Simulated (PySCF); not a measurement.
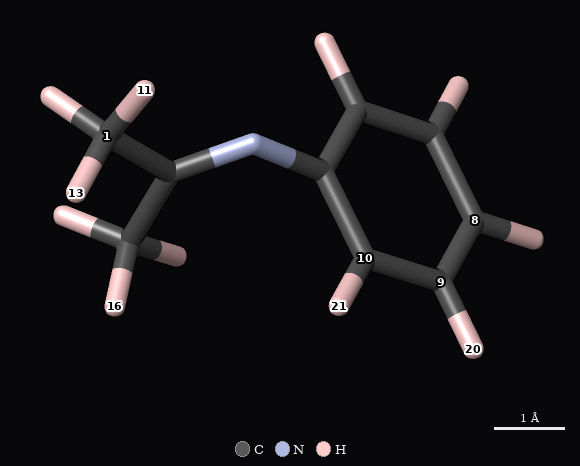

This is the input geometry for a relaxation of C9H11N. A stick model, seen at a tilt.

The start comes from GFN2-xTB.

Method: PBE0-D3(BJ)/def2-SVP geometry optimisation, gas phase in PySCF.

```xyz
21

C    -3.1375    0.7285    0.5340
C    -1.7934    0.1209    0.2838
C    -1.7707   -1.3704    0.0907
N    -0.7902    0.8788    0.2373
C     0.5279    0.5066    0.0716
C     1.2036    0.8596   -1.0976
C     2.5511    0.5901   -1.2298
C     3.2517   -0.0144   -0.1983
C     2.5900   -0.3537    0.9699
C     1.2387   -0.1028    1.1073
H    -3.0384    1.7913    0.7328
H    -3.7774    0.5857   -0.3357
H    -3.6151    0.2420    1.3827
H    -2.5250   -1.6663   -0.6361
H    -0.7909   -1.7032   -0.2454
H    -2.0033   -1.8624    1.0345
H     0.6539    1.3338   -1.8974
H     3.0602    0.8565   -2.1452
H     4.3072   -0.2160   -0.3030
H     3.1298   -0.8237    1.7797
H     0.7188   -0.3639    2.0183
```

**Where does the relaxation end?**

The atom that moves furthest after the best rigid fit is H19 (0.16 Å). Largest moves by element: H 0.16 Å, C 0.11 Å, N 0.11 Å. Some distances before and after: C2–N4 1.258 → 1.273 Å, N4–C5 1.380 → 1.394 Å, C10–H21 1.081 → 1.093 Å, C1–H11 1.086 → 1.097 Å. Bond angles that change, for instance: C2–N4–C5 127.1° → 122.8°. The energy falls by 1.68 kcal/mol in 4 geometry steps. The largest force component goes from 0.85 to 0.017 eV/Å. The run took of the order of 4 core-minutes on a shared host.

The structure at the end:

```xyz
21

C    -3.1654    0.6969    0.5180
C    -1.7827    0.1617    0.2929
C    -1.6685   -1.3275    0.1101
N    -0.8131    0.9865    0.2570
C     0.5127    0.5871    0.0954
C     1.1964    0.9151   -1.0851
C     2.5336    0.5647   -1.2440
C     3.2199   -0.0958   -0.2241
C     2.5516   -0.4051    0.9596
C     1.2093   -0.0707    1.1209
H    -3.1251    1.7775    0.7013
H    -3.8009    0.5002   -0.3613
H    -3.6437    0.1938    1.3741
H    -2.4089   -1.6737   -0.6279
H    -0.6644   -1.6313   -0.2123
H    -1.9029   -1.8439    1.0554
H     0.6576    1.4465   -1.8723
H     3.0482    0.8171   -2.1746
H     4.2718   -0.3612   -0.3492
H     3.0794   -0.9157    1.7692
H     0.6862   -0.3052    2.0510
```

After the run, drawn alike:

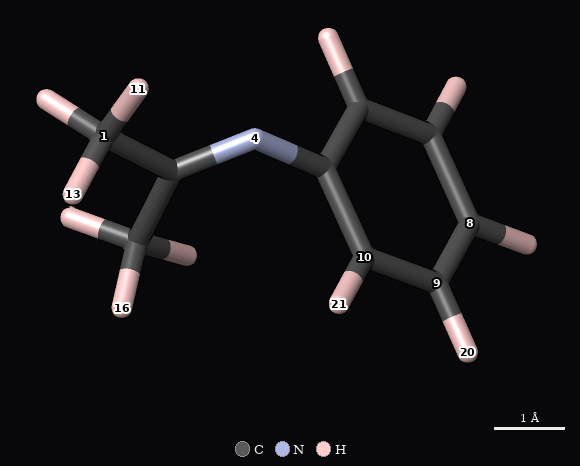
